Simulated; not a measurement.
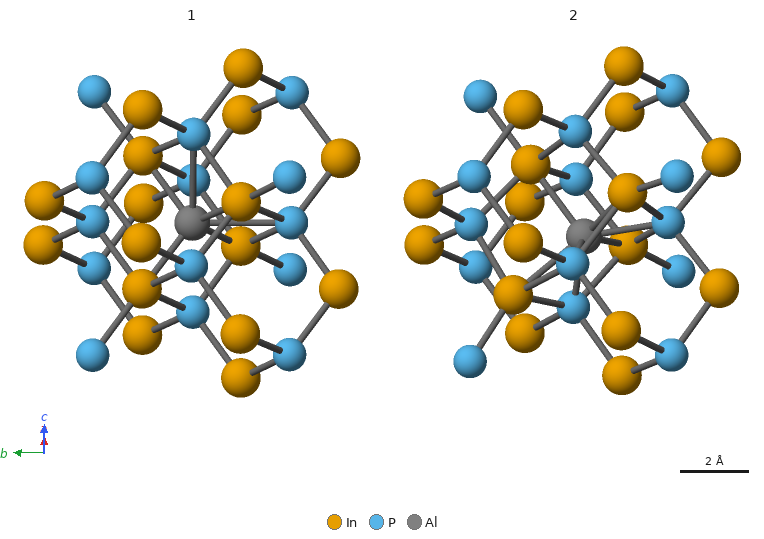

Two geometries of a defect cell of composition In32P32Al, drawn at one scale. One is the start of a relaxation, the other its converged end. A ball-and-stick model of the atoms within 5.8 Å of the atom that moves most (axes of the cell of the calculation (origin shifted)), seen from a free direction.

Method: DFT, PBEsol, PAW, plane waves. Set-up: plane-wave cutoff 420 eV; k-point mesh 1 × 1 × 1; mesh shifted by (0.25, 0.25, 0.25); collinear spin; atoms relaxed in a fixed cell; force threshold 0.03 eV/Å; at most 80 steps.

Q: Which geometry has the lower energy?

A: Structure 2 is the relaxed one. Over 10 accepted moves (11 points after the start) the energy falls by 1.320 eV per cell of the calculation. The largest force component goes from 1.5 to 0.016 eV/Å. The line search rejected the trial step at point 9 of the run. The atom that moves furthest is the Al atom (0.51 Å along [−1 −1 −1]). Largest moves by element: Al 0.51 Å, In 0.40 Å, P 0.25 Å. The cell stays as it was. Some distances before and after: Al–P 2.915 → 3.372 Å, Al–P 2.968 → 2.543 Å, Al–In 2.528 → 2.795 Å, Al–In 2.553 → 2.794 Å. Bond angles that change, for instance: In–P–In 108.4° → 126.9°, In–P–In 108.8° → 126.9°, P–In–Al 71.8° → 55.2°. The run took 27 s on 1 × NVIDIA H100 80GB HBM3 with 4 threads of AMD EPYC 7R13 Processor, peak memory 1.6 GiB.
